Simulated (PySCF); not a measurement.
# C$_{2}$H$_{3}$N$_{3}$, SMILES `c1c[nH]nn1`: electronic structure

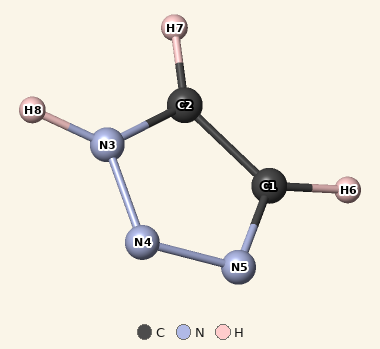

The molecule, with its atoms numbered as below. No frequency check shows the geometry to be a minimum.

Geometry (Å), atoms numbered from 1:

```
C1      -1.0362   -0.4983    0.0000
C2       0.1940   -1.1119    0.0000
N3       1.0679   -0.0793    0.0000
N4       0.4126    1.0773    0.0000
N5      -0.8379    0.8347    0.0000
H6      -2.0184   -0.9217    0.0000
H7       0.4972   -2.1370    0.0000
H8       2.0757   -0.1085    0.0000
```

Part 1: Removing or adding an electron

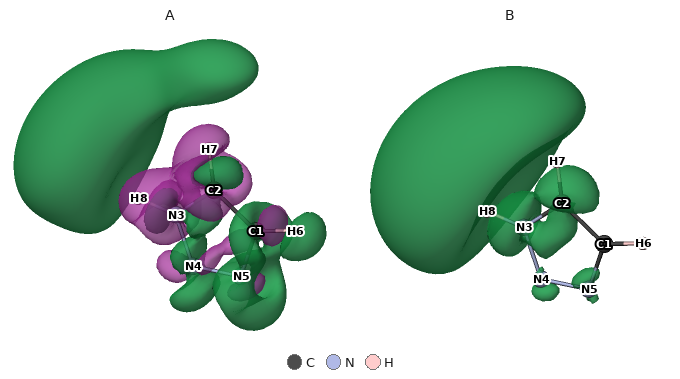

The Fukui function f⁺ from two separate SCF calculations and the density of the LUMO, at ±0.004 e/Å³ (green positive, purple negative).

PySCF calculation, B3LYP/aug-cc-pVDZ, gas phase; geometry: GFN2-xTB.

> Which panel is which, and how good is the frozen-orbital picture?

A is f⁺ (it has negative regions), B the LUMO density. The LUMO lies on H8 (40 %), H7 (19 %) and C2 (15 %); f⁺ (Hirshfeld-condensed) is largest on H8 (0.32) and H7 (0.25); the vertical electron affinity is −0.23 eV (the stability of the anion's solution wasn't checked; negative: at this level and geometry the extra electron isn't bound, and the finite basis holds it). Relaxation shifts 15 % of the electron between atoms. The orbital energy is −0.59 eV.

Part 2: Localised orbitals

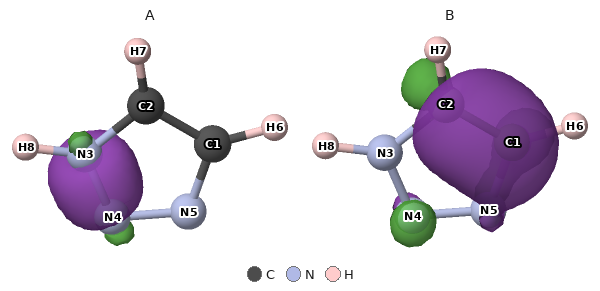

Foster–Boys orbitals, occupied; each surface holds about 85 % of the orbital's density. Energies are diagonal elements of the Fock matrix.

Method: r2SCAN/def2-SVP; geometry: GFN2-xTB; program: PySCF.

> What does each orbital represent in a Lewis picture?

By panel:
- A: σ bond N3–N4 (N3 55 %, N4 44 %; −20.2 eV)
- B: bent (banana) bond C1–C2 (C1 48 %, C2 45 %, N4 3 %; −12.0 eV)

Part 3: Magnetic shielding

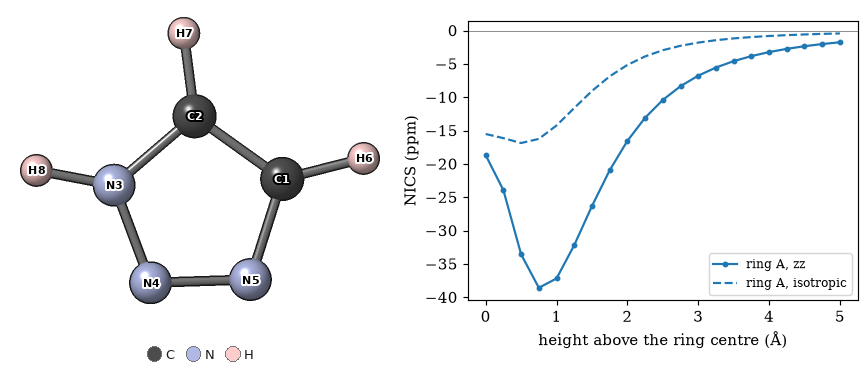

GIAO NICS scans along the ring normals; ring A: 5-membered ring C1/C2/N3/N4/N5.

Method: HF/6-311G**; geometry: GFN2-xTB; program: PySCF.

> What does each scan say about the ring current?

Ring A is strongly diatropic (aromatic): NICSzz reaches −38.6 ppm at 0.75 Å; NICS(0) = −15.5, NICS(1) = −14.2, NICS(1)zz = −37.2 ppm.

Part 4: The π system

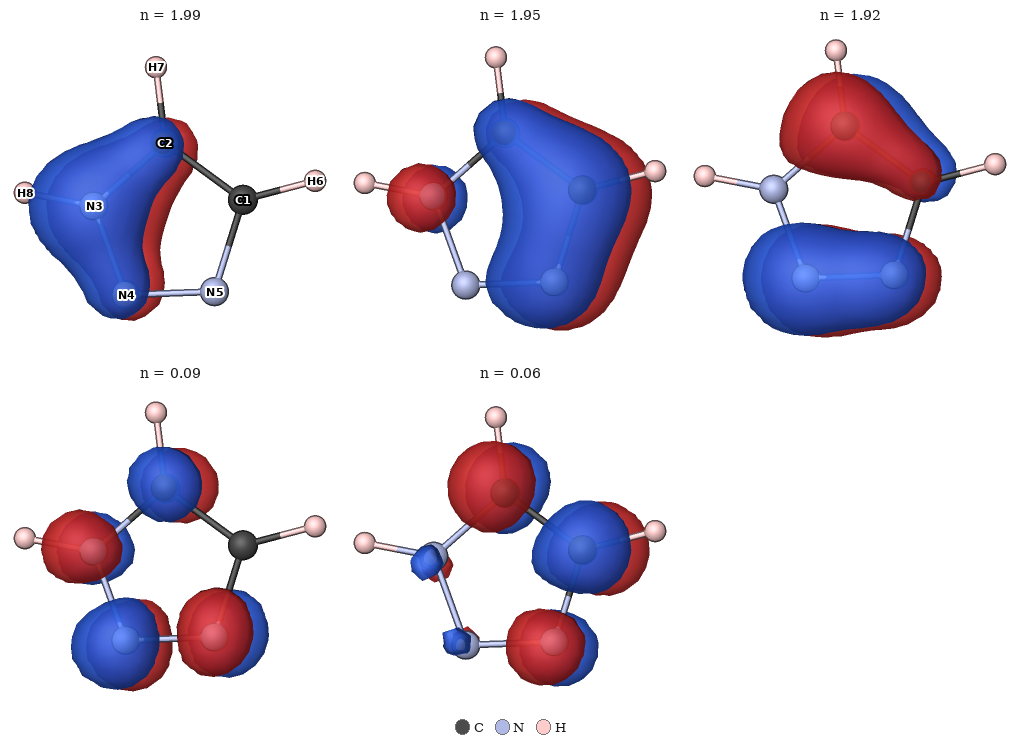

Natural orbitals of the π active space, CASSCF(6,5), singlet state, in order of falling occupation.

Method: cc-pVDZ basis; geometry: GFN2-xTB; program: PySCF.

> How multiconfigurational is the state?

The leading determinant weighs 0.93; the effective number of unpaired electrons, Σ n²(2−n)², is 0.08; the most occupied of the weakly occupied orbitals holds 0.09 e, as in an ordinary closed-shell π system. The active space lowers the energy by 1.61 eV against Hartree–Fock.

> Where does the lowest triplet lie relative to the singlet, at this geometry and within this active space?

5.41 eV above it by strongly contracted NEVPT2 (+4.63 eV by CASSCF); a small basis tends to put such gaps a few tenths of an eV too high. This is a vertical energy for π states alone; a state that uses lone pairs or σ orbitals may lie lower.

Run times: 4 timed runs behind this (inputs of 8 atoms) needed 22 s to 2.1 min of wall time each, on one thread of Intel Xeon at 2.5 GHz (Skylake/Cascade Lake). The hosts were shared, so the times are rough.
